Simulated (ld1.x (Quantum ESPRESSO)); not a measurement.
# Terbium: generating and testing an ultrasoft potential

Do these settings give a usable potential? It is generated, then checked for transferability, scattering, ghosts and hardness.

Program: ld1.x (Quantum ESPRESSO) 7.5. Reference atom: PBEsol, scalar-relativistic, spherical and spin-unpolarised. All values are calculated.

### Step 1. The design

Typed settings, in words:

```
element                 : terbium (Tb, Z = 65)
type                    : ultrasoft
frozen core             : [Kr] 4d10
valence charge          : 19
reference configuration : 4f9 5s2 5p6 5d0 6s2 6p0
partial waves           : 5s (bound): rcut 1.70, rcutus 1.85 bohr; 6s (bound): rcut 1.70, rcutus 1.85 bohr; 5p (bound): rcut 2.10, rcutus 2.50 bohr; 6p (bound, empty): rcut 2.10, rcutus 2.50 bohr; 5d (bound, empty): rcut 1.95, rcutus 2.30 bohr; 5d channel at 1.5 Ry: rcut 1.95, rcutus 2.30 bohr; 4f (bound): rcut 0.95, rcutus 1.10 bohr; 4f channel at 0.6 Ry: rcut 0.95, rcutus 1.10 bohr
local potential         : all-electron potential smoothed inside 1.35 bohr (lloc = -1)
core correction         : Bessel-smoothed model core, default radius (core density twice the valence density)
augmentation charge     : PSQ, inside the norm-conserving radii
```

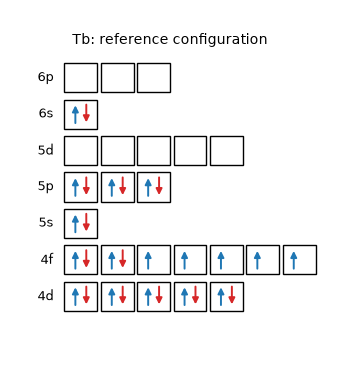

The outer shells as boxes. The arrows follow Hund's rule for the drawing; the calculation itself is spin-unpolarised.

The nodes and maxima of the atom's own shells, from an earlier all-electron run, set the scale for the radii.

All-electron outer shells of the reference configuration (PBEsol, scalar-relativistic, ld1.x):

```
shell  level (eV)  outermost node (bohr)  outermost maximum (bohr)
   4p     -280.06                   0.28                      0.53
   4d     -146.80                   0.26                      0.55
   5s      -47.52                   0.64                      1.18
   5p      -24.85                   0.69                      1.35
   6s       -3.72                   1.60                      3.49
   4f       -3.07                      –                      0.56
   5d       -1.32                   0.78                      2.12
   6p       -1.15                   1.96                      4.83
```

### Step 2. Generating the potential

The input, Tb.in:

```
 &input
   title='Tb', zed=65., rel=1, dft='PBESOL', iswitch=3,
   config='[Xe] 4f9 5d0 6s2 6p0',
   nld=4, rlderiv=2.70, eminld=-5.0, emaxld=5.0, deld=0.02
 /
 &inputp
   pseudotype=3, tm=.true., lloc=-1, rcloc=1.35,
   nlcc=.true., new_core_ps=.true.,
   which_augfun='PSQ', rmatch_augfun_nc=.true.,
   file_pseudopw='Tb.UPF', file_wfcaegen='ae.wfc', file_wfcncgen='nc.wfc', file_beta='beta', file_chi='chi', file_wfcusgen='us.wfc'
 /
8
5S  1  0   2.00   0.00  1.70  1.85  0.0
6S  2  0   2.00   0.00  1.70  1.85  0.0
5P  2  1   6.00   0.00  2.10  2.50  0.0
6P  3  1   0.00   0.00  2.10  2.50  0.0
5D  3  2   0.00   0.00  1.95  2.30  0.0
5D  3  2   0.00   1.50  1.95  2.30  0.0
4F  4  3   9.00   0.00  0.95  1.10  0.0
4F  4  3   0.00   0.60  0.95  1.10  0.0
 &test
   configts(1)='4f9 5s2 5p6 5d0 6s2 6p0'
 /
```

Run with:

```
$ ld1.x < Tb.in > Tb.out
```

The output, Tb.out (without the banner and most projector matrices):

```text
     Program LD1 v.7.5
     --------------------------- All-electron run ----------------------------

     Tb
     scalar relativistic calculation

     atomic number is 65.00
     dft =PBESOL   lsd =0 sic =0 latt =0  beta=0.20 tr2=1.0E-14
     Exchange-correlation= PBESOL
                           (   1   4  10   8   0   0   0)
     mesh =1263 r(mesh) =  99.54529 a.u. xmin = -7.00 dx = 0.01250
     1 Ry =  13.60569312 eV, c = 137.03599908

     n l     nl                  e(Ry)          e(Ha)          e(eV)
     1 0     1S 1( 2.00)     -3810.2350     -1905.1175    -51840.8878
     2 0     2S 1( 2.00)      -631.6364      -315.8182     -8593.8515
     2 1     2P 1( 6.00)      -561.3078      -280.6539     -7636.9822
     3 0     3S 1( 2.00)      -140.0765       -70.0382     -1905.8378
     3 1     3P 1( 6.00)      -118.3920       -59.1960     -1610.8054
     4 0     4S 1( 2.00)       -27.7230       -13.8615      -377.1910
     4 1     4P 1( 6.00)       -20.5838       -10.2919      -280.0573
     3 2     3D 1(10.00)       -90.1344       -45.0672     -1226.3415
     5 0     5S 1( 2.00)        -3.4927        -1.7464       -47.5212
     5 1     5P 1( 6.00)        -1.8267        -0.9134       -24.8539
     4 2     4D 1(10.00)       -10.7896        -5.3948      -146.8005
     4 3     4F 1( 9.00)        -0.2258        -0.1129        -3.0716
     5 2     5D 1( 0.00)        -0.0969        -0.0484        -1.3183
     6 0     6S 1( 2.00)        -0.2736        -0.1368        -3.7225
     6 1     6P 1( 0.00)        -0.0848        -0.0424        -1.1538

     final scf error:  7.7E-15 reached in  30 iterations

     Etot =  -23410.029872 Ry,  -11705.014936 Ha, -318509.682433 eV

     Ekin =   25196.564765 Ry,   12598.282382 Ha,  342816.727942 eV
     Encl =  -57221.323930 Ry,  -28610.661965 Ha, -778535.773482 eV
     Eh   =    9118.586760 Ry,    4559.293380 Ha,  124064.693169 eV
     Exc  =    -503.857466 Ry,    -251.928733 Ha,   -6855.330061 eV

     normalization and overlap integrals

     s(1S/1S) =  1.000000  <r> =   0.0215  <r2> =    0.0006  r(max) =   0.0136
     s(2S/2S) =  1.000000  <r> =   0.0915  <r2> =    0.0099  r(max) =   0.0772
     s(2P/2P) =  1.000000  <r> =   0.0809  <r2> =    0.0080  r(max) =   0.0632
     s(3S/3S) =  1.000000  <r> =   0.2395  <r2> =    0.0655  r(max) =   0.2205
     s(3P/3P) =  1.000000  <r> =   0.2382  <r2> =    0.0657  r(max) =   0.2150
     s(4S/4S) =  1.000000  <r> =   0.5416  <r2> =    0.3311  r(max) =   0.5031
     s(4P/4P) =  1.000000  <r> =   0.5738  <r2> =    0.3746  r(max) =   0.5289
     s(3D/3D) =  1.000000  <r> =   0.2166  <r2> =    0.0551  r(max) =   0.1761
     s(5S/5S) =  1.000000  <r> =   1.3263  <r2> =    1.9821  r(max) =   1.1772
     s(5P/5P) =  1.000000  <r> =   1.5733  <r2> =    2.8235  r(max) =   1.3507
     s(4D/4D) =  1.000000  <r> =   0.6239  <r2> =    0.4521  r(max) =   0.5491
     s(4F/4F) =  1.000000  <r> =   0.9100  <r2> =    1.1640  r(max) =   0.5561
     s(5D/5D) =  1.000000  <r> =   3.4268  <r2> =   15.0841  r(max) =   2.1183
     s(6S/6S) =  1.000000  <r> =   4.1444  <r2> =   19.5540  r(max) =   3.4925
     s(6P/6P) =  1.000000  <r> =   5.9048  <r2> =   40.3329  r(max) =   4.8337

     ------------------------ End of All-electron run ------------------------

     --------------------- Generating US pseudopotential ---------------------

      Generating local potential from pseudized AE potential:
      Matching radius rcloc =   1.3500

      Local pseudo, rcloc= 1.351 Estimated cut-off energy=    13.65 Ry

      Computing core charge for nlcc:

       r > 0.79 : true rho core
      Core charge pseudized with two Bessel functions
      Integrated core pseudo-charge :  26.66
      Wfc-us  5S rcutus= 1.869  Estimated cut-off energy=    15.19 Ry
      Wfc-us  6S rcutus= 1.869  Estimated cut-off energy=    28.90 Ry
      Wfc-us  5P rcutus= 2.523  Estimated cut-off energy=    13.41 Ry
      Wfc-us  6P rcutus= 2.523  Estimated cut-off energy=    24.80 Ry
      Wfc-us  5D rcutus= 2.283  Estimated cut-off energy=    21.37 Ry
      Wfc-us  5D rcutus= 2.283  Estimated cut-off energy=    27.86 Ry
      Wfc-us  4F rcutus= 1.106  Estimated cut-off energy=   128.68 Ry
      Wfc-us  4F rcutus= 1.106  Estimated cut-off energy=   135.36 Ry

     Q pseudized with Bessel functions
     Expected ecutrho=     659.1425 due to l1=  3   l2=  3

     ------------------- End of pseudopotential generation -------------------

     [... the all-electron block is printed once more ...]


     Computing logarithmic derivative in   2.70305
     Computing logarithmic derivative in   2.70305
     Computing the partial wave expansion
     R is outside the sphere for l=    0 j= 0.00
     R is outside the sphere for l=    0 j= 0.00
     R is outside the sphere for l=    1 j= 0.00
     R is outside the sphere for l=    1 j= 0.00
     R is outside the sphere for l=    2 j= 0.00
     R is outside the sphere for l=    2 j= 0.00
     R is outside the sphere for l=    3 j= 0.00
     R is outside the sphere for l=    3 j= 0.00

     ---------------------- Testing the pseudopotential ----------------------

     Tb
     scalar relativistic calculation

     atomic number is 65.00   valence charge is 19.00
     dft =PBESOL   lsd =0 sic =0 latt =0  beta=0.20 tr2=1.0E-14
     mesh =1263 r(mesh) =  99.54529 xmin = -7.00 dx = 0.01250

     n l     nl             e AE (Ry)        e PS (Ry)    De AE-PS (Ry)
     4 3     4F   1( 9.00)       -0.22576       -0.22561       -0.00015
     1 0     5S   1( 2.00)       -3.49275       -3.49278        0.00003
     2 1     5P   1( 6.00)       -1.82673       -1.82676        0.00003
     3 2     5D   1( 0.00)       -0.09690       -0.09690        0.00000
     2 0     6S   1( 2.00)       -0.27360       -0.27359       -0.00001
     3 1     6P   1( 0.00)       -0.08480       -0.08481        0.00000

     eps = 3.9E-15  iter =  9

     Etot =  -23410.029872 Ry,  -11705.014936 Ha, -318509.682433 eV
     Etotps =  -358.121531 Ry,    -179.060765 Ha,   -4872.491645 eV

     Ekin =     116.487039 Ry,      58.243519 Ha,    1584.886905 eV
     Encl =    -633.882493 Ry,    -316.941247 Ha,   -8624.410679 eV
     Ehrt =     241.659984 Ry,     120.829992 Ha,    3287.951588 eV
     Ecxc =    -141.936981 Ry,     -70.968491 Ha,   -1931.151010 eV
     (Ecc =    -100.457825 Ry,     -50.228913 Ha,   -1366.798341 eV)
     Epseu=      59.550921 Ry,      29.775460 Ha,     810.231551 eV

     ---------------------- End of pseudopotential test ----------------------
```

It took 2.5 s on 1 thread of Neoverse-V2, shared host. (Generation and the later configuration tests together.)

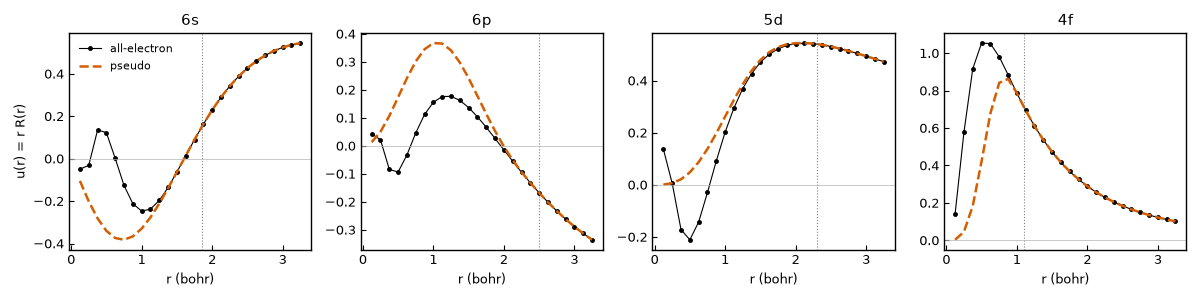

Bound waves of the atom and their pseudo partners (6s, 6p, 5d, 4f), with the matching radii dotted. The curves join 26 sampled radii, too few to resolve the innermost nodes.

### Step 3. Transferability test

The input, Tb.test.in:

```
 &input
   title='Tb', zed=65., rel=1, dft='PBESOL', iswitch=2,
   config='[Xe] 4f9 5d0 6s2 6p0'
 /
 &test
   file_pseudo='Tb.UPF', nconf=8,
   configts(1)='4f9 5s2 5p6 5d0 6s2 6p0',
   configts(2)='4f9 5s2 5p6 5d0 6s1 6p0',
   configts(3)='4f9 5s2 5p6 5d0 6s0 6p0',
   configts(4)='4f8 5s2 5p6 5d0 6s0 6p0',
   configts(5)='4f9 5s2 5p6 5d0 6s0 6p2',
   configts(6)='4f9 5s2 5p6 5d0 6s0 6p1',
   configts(7)='4f9 5s2 5p6 5d0 6s1 6p1',
   configts(8)='4f9 5s2 5p6 5d0.5 6s1.5 6p0'
 /
```

Run with:

```
$ ld1.x < Tb.test.in > Tb.test.out
```

Tb.test.out, the pseudopotential blocks, each with the warnings that came before it:

```text
     ---------------------- Testing the pseudopotential ----------------------

     Tb
     scalar relativistic calculation

     atomic number is 65.00   valence charge is 19.00
     dft =PBESOL   lsd =0 sic =0 latt =0  beta=0.20 tr2=1.0E-14
     mesh =1263 r(mesh) =  99.54529 xmin = -7.00 dx = 0.01250

     n l     nl             e AE (Ry)        e PS (Ry)    De AE-PS (Ry)
     4 3     4F   1( 9.00)       -0.22576       -0.22561       -0.00015
     1 0     5S   1( 2.00)       -3.49275       -3.49278        0.00003
     2 1     5P   1( 6.00)       -1.82673       -1.82676        0.00003
     3 2     5D   1( 0.00)       -0.09690       -0.09690        0.00000
     2 0     6S   1( 2.00)       -0.27360       -0.27359       -0.00001
     3 1     6P   1( 0.00)       -0.08480       -0.08481        0.00000

     eps = 3.4E-15  iter =  9

     Etot =  -23410.029872 Ry,  -11705.014936 Ha, -318509.682433 eV
     Etotps =  -358.121531 Ry,    -179.060765 Ha,   -4872.491647 eV

     Ekin =     116.487039 Ry,      58.243519 Ha,    1584.886904 eV
     Encl =    -633.882493 Ry,    -316.941247 Ha,   -8624.410680 eV
     Ehrt =     241.659984 Ry,     120.829992 Ha,    3287.951589 eV
     Ecxc =    -141.936981 Ry,     -70.968491 Ha,   -1931.151010 eV
     (Ecc =    -100.457825 Ry,     -50.228913 Ha,   -1366.798341 eV)
     Epseu=      59.550921 Ry,      29.775460 Ha,     810.231550 eV

     ---------------------- End of pseudopotential test ----------------------

     ---------------------- Testing the pseudopotential ----------------------

     Tb
     [...]
     n l     nl             e AE (Ry)        e PS (Ry)    De AE-PS (Ry)
     4 3     4F   1( 9.00)       -0.69342       -0.69413        0.00071
     1 0     5S   1( 2.00)       -3.96553       -3.96576        0.00023
     2 1     5P   1( 6.00)       -2.29830       -2.29849        0.00019
     3 2     5D   1( 0.00)       -0.51242       -0.51236       -0.00005
     2 0     6S   1( 1.00)       -0.64166       -0.64157       -0.00009
     3 1     6P   1( 0.00)       -0.39401       -0.39441        0.00040

     eps = 9.9E-15  iter = 10

     Etot =  -23409.575763 Ry,  -11704.787881 Ha, -318503.503969 eV
     Etotps =  -357.667287 Ry,    -178.833643 Ha,   -4866.311341 eV
     dEtot_ae =       0.454109 Ry
     dEtot_ps =       0.454244 Ry,   Delta E=      -0.000135 Ry

     [...]
     ---------------------- End of pseudopotential test ----------------------

     ---------------------- Testing the pseudopotential ----------------------

     Tb
     [...]
     n l     nl             e AE (Ry)        e PS (Ry)    De AE-PS (Ry)
     4 3     4F   1( 9.00)       -1.23856       -1.23979        0.00123
     1 0     5S   1( 2.00)       -4.51730       -4.51701       -0.00029
     2 1     5P   1( 6.00)       -2.84570       -2.84554       -0.00017
     3 2     5D   1( 0.00)       -0.99389       -0.99366       -0.00023
     2 0     6S   1( 0.00)       -1.04021       -1.04002       -0.00019
     3 1     6P   1( 0.00)       -0.72765       -0.73022        0.00257

     eps = 6.1E-15  iter = 14

     Etot =  -23408.736860 Ry,  -11704.368430 Ha, -318492.090118 eV
     Etotps =  -356.828200 Ry,    -178.414100 Ha,   -4854.894991 eV
     dEtot_ae =       1.293011 Ry
     dEtot_ps =       1.293330 Ry,   Delta E=      -0.000319 Ry

     [...]
     ---------------------- End of pseudopotential test ----------------------

     Warning: n=2, l=0 expected 1 nodes, found 2
     ---------------------- Testing the pseudopotential ----------------------

     Tb
     [...]
     n l     nl             e AE (Ry)        e PS (Ry)    De AE-PS (Ry)
     4 3     4F   1( 8.00)       -2.51896       -2.45519       -0.06377  !
     1 0     5S   1( 2.00)       -5.62572       -5.58459       -0.04113  !
     2 1     5P   1( 6.00)       -3.87932       -3.84957       -0.02976  !
     3 2     5D   1( 0.00)       -1.81811       -1.80289       -0.01523  !
     2 0     6S   1( 0.00)       -1.66302       -1.66302        0.00000
     3 1     6P   1( 0.00)       -1.25860       -1.24526       -0.01334  !

     eps = 7.0E-15  iter = 21

     Etot =  -23406.874176 Ry,  -11703.437088 Ha, -318466.747008 eV
     Etotps =  -355.001437 Ry,    -177.500719 Ha,   -4830.040616 eV
     dEtot_ae =       3.155696 Ry
     dEtot_ps =       3.120093 Ry,   Delta E=       0.035602 Ry

     [...]
     ---------------------- End of pseudopotential test ----------------------

     ---------------------- Testing the pseudopotential ----------------------

     Tb
     [...]
     n l     nl             e AE (Ry)        e PS (Ry)    De AE-PS (Ry)
     4 3     4F   1( 9.00)       -0.42292       -0.43267        0.00975  !
     1 0     5S   1( 2.00)       -3.69762       -3.69480       -0.00282
     2 1     5P   1( 6.00)       -2.02876       -2.02529       -0.00347
     3 2     5D   1( 0.00)       -0.23846       -0.23667       -0.00179
     2 0     6S   1( 0.00)       -0.37613       -0.37601       -0.00012
     3 1     6P   1( 2.00)       -0.16759       -0.16731       -0.00028

     eps = 9.0E-15  iter = 13

     Etot =  -23409.632841 Ry,  -11704.816420 Ha, -318504.280554 eV
     Etotps =  -357.724300 Ry,    -178.862150 Ha,   -4867.087044 eV
     dEtot_ae =       0.397031 Ry
     dEtot_ps =       0.397231 Ry,   Delta E=      -0.000200 Ry

     [...]
     ---------------------- End of pseudopotential test ----------------------

     ---------------------- Testing the pseudopotential ----------------------

     Tb
     [...]
     n l     nl             e AE (Ry)        e PS (Ry)    De AE-PS (Ry)
     4 3     4F   1( 9.00)       -0.79037       -0.79712        0.00675  !
     1 0     5S   1( 2.00)       -4.06642       -4.06300       -0.00342
     2 1     5P   1( 6.00)       -2.39696       -2.39310       -0.00386
     3 2     5D   1( 0.00)       -0.58444       -0.58198       -0.00246
     2 0     6S   1( 0.00)       -0.69377       -0.69301       -0.00077
     3 1     6P   1( 1.00)       -0.44694       -0.44641       -0.00053

     eps = 2.4E-15  iter = 13

     Etot =  -23409.328699 Ry,  -11704.664349 Ha, -318500.142494 eV
     Etotps =  -357.420510 Ry,    -178.710255 Ha,   -4862.953779 eV
     dEtot_ae =       0.701173 Ry
     dEtot_ps =       0.701020 Ry,   Delta E=       0.000152 Ry

     [...]
     ---------------------- End of pseudopotential test ----------------------

     ---------------------- Testing the pseudopotential ----------------------

     Tb
     [...]
     n l     nl             e AE (Ry)        e PS (Ry)    De AE-PS (Ry)
     4 3     4F   1( 9.00)       -0.32858       -0.33248        0.00390
     1 0     5S   1( 2.00)       -3.59949       -3.59826       -0.00123
     2 1     5P   1( 6.00)       -1.93230       -1.93077       -0.00153
     3 2     5D   1( 0.00)       -0.17156       -0.17078       -0.00078
     2 0     6S   1( 1.00)       -0.33002       -0.32987       -0.00015
     3 1     6P   1( 1.00)       -0.13144       -0.13131       -0.00013

     eps = 1.4E-15  iter = 14

     Etot =  -23409.836245 Ry,  -11704.918123 Ha, -318507.048011 eV
     Etotps =  -357.927842 Ry,    -178.963921 Ha,   -4869.856385 eV
     dEtot_ae =       0.193626 Ry
     dEtot_ps =       0.193688 Ry,   Delta E=      -0.000062 Ry

     [...]
     ---------------------- End of pseudopotential test ----------------------

     ---------------------- Testing the pseudopotential ----------------------

     Tb
     [...]
     n l     nl             e AE (Ry)        e PS (Ry)    De AE-PS (Ry)
     4 3     4F   1( 9.00)       -0.19059       -0.19167        0.00107
     1 0     5S   1( 2.00)       -3.45426       -3.45430        0.00004
     2 1     5P   1( 6.00)       -1.79096       -1.79067       -0.00030
     3 2     5D   1( 0.50)       -0.07945       -0.07929       -0.00016
     2 0     6S   1( 1.50)       -0.26212       -0.26216        0.00004
     3 1     6P   1( 0.00)       -0.08102       -0.08086       -0.00016

     eps = 4.2E-15  iter = 14

     Etot =  -23409.939965 Ry,  -11704.969982 Ha, -318508.459185 eV
     Etotps =  -358.031518 Ry,    -179.015759 Ha,   -4871.266964 eV
     dEtot_ae =       0.089907 Ry
     dEtot_ps =       0.090013 Ry,   Delta E=      -0.000105 Ry

     [...]
     ---------------------- End of pseudopotential test ----------------------
```

The tests as a table, with energies relative to 4f9 5s2 5p6 5d0 6s2 6p0. A star marks tests that logged a warning.

| valence configuration | charge | ΔE all-electron (eV) | error AE − PS (meV) |
| --- | --- | --- | --- |
| 4f9 5s2 5p6 5d0 6s1 6p0 | +1 | 6.178 | -1.8 |
| 4f9 5s2 5p6 5d0 6s0 6p0 | +2 | 17.592 | -4.3 |
| 4f8 5s2 5p6 5d0 6s0 6p0 * | +3 | 42.935 | +484 |
| 4f9 5s2 5p6 5d0 6s0 6p2 | 0 | 5.402 | -2.7 |
| 4f9 5s2 5p6 5d0 6s0 6p1 | +1 | 9.540 | +2.1 |
| 4f9 5s2 5p6 5d0 6s1 6p1 | 0 | 2.634 | -0.8 |
| 4f9 5s2 5p6 5d0.5 6s1.5 6p0 | 0 | 1.223 | -1.4 |

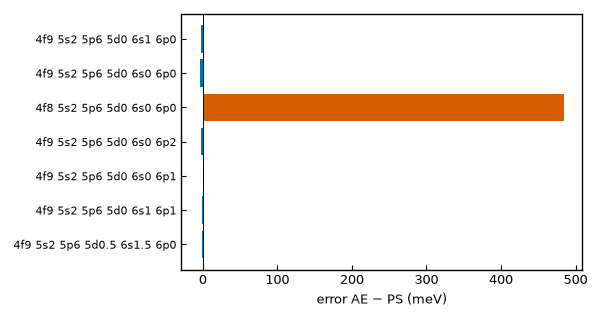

Error of the potential in each test configuration.

### Step 4. Logarithmic derivatives

Taken from the files of the generation run. The phase is arctan(r·u′/u) with u = r·R, unwrapped, with energies in Ry. A pole is an energy at which the radial function vanishes at the test radius. The pseudo phase is shifted by a multiple of π to meet the all-electron one at the reference energy. Levels narrower than the energy grid can be missing from the poles. Left out: p, where the overlap operator is not positive , so their phases aren't trusted. The last column is the largest difference on the grid between −1 and +1 Ry.

```tsv
channel	radius (bohr)	reference (Ry)	poles AE	poles PS	window around the reference with phases within 0.05 rad (Ry)	largest difference near zero (rad)
s	2.70	-0.27	-3.40, 3.53	-3.40, 0.57, 3.52	below 0.5	3.134
d	2.70	-0.10	1.03	1.03	below 3.7	0.000
f	2.70	-0.23	-0.18, 4.20	-0.18, 4.20	the whole range	0.000
```

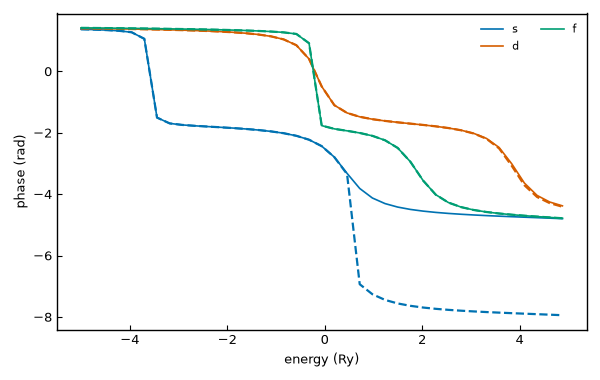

Phases by channel: all-electron solid, pseudo dashed.

### Step 5. Plane-wave convergence, by spherical Bessel functions

A separate test, outside the generator: the pseudo-atom's Hamiltonian at the reference potential is diagonalised in spherical Bessel functions j_l(qr) that vanish at 20 bohr, with q² up to the cutoff.

No cutoffs are read. The overlap operator is not positive in p (lowest eigenvalue -0.325), so the test is not defined there. The ghost test is not conclusive.

### Step 6. Summary of results

```
                                                quantity                                                               value
                                                 cutoffs                                                      not determined
                                            bound ghosts                                                      not determined
                            largest test error (AE − PS)  +484 meV, for 4f8 5s2 5p6 5d0 6s0 6p0 (this test logged a warning)
largest phase difference near zero energy, channels read                                                           3.134 rad
         lowest eigenvalue of the overlap (Bessel basis)                                                          -0.325 (p)
               density cutoff estimated by the generator                                                              659 Ry
```

In words: The overlap operator is not positive definite in p, so a plane-wave run would break down once the basis is large enough. The worst unpolarised test, 4f8 5s2 5p6 5d0 6s0 6p0, is off by 484 meV on 42.9 eV; by total energies transferability rates as poor. No cutoffs are read. Ghosts could not be judged. Near zero energy the largest phase difference among the channels read is 3.13 rad, in the s channel. A step near π is an extra or missing state, not a misfit of shape. The pseudo curves have a pole with no partner nearby in the atom's: s at 0.57 Ry. At positive energy that is a spurious or a displaced resonance.
